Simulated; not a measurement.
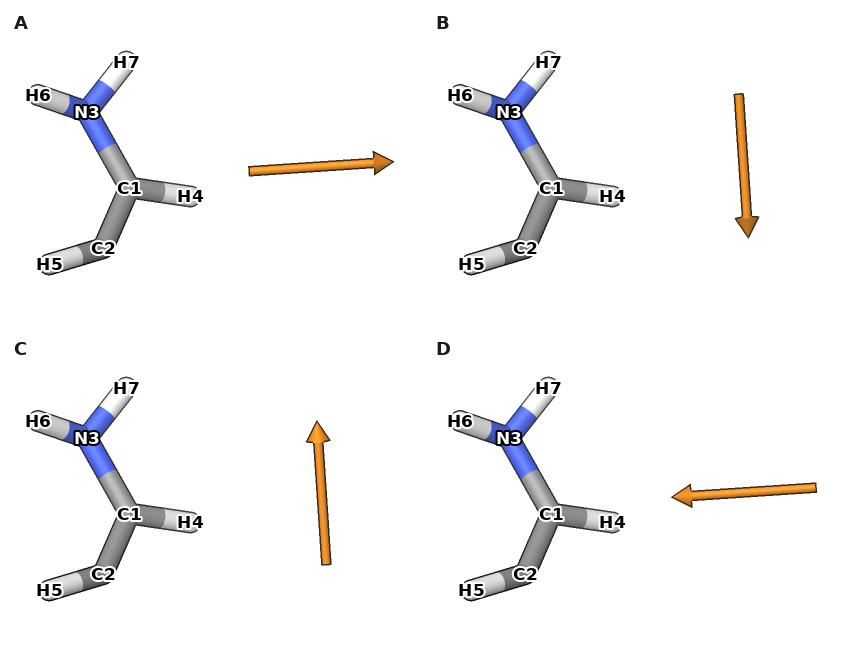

The same molecule four times, each with an arrow. Charge 0, doublet. The geometry was computed by an optimisation with PBE0-D4/def2-TZVP. Method: UKS PBE0-D4/def2-TZVP.

Which arrow points along the dipole moment, from the negative to the positive end?

C. The dipole moment is 1.92 D; it points from the side of C2, H5 to the side of H7 (the outermost atoms at the two ends).

The PBE0-D4/def2-TZVP run behind this (7 atoms in its input) needed 36 s (wall time) on 2 threads of Arm Neoverse V1. The host was shared, and the program was a development build.
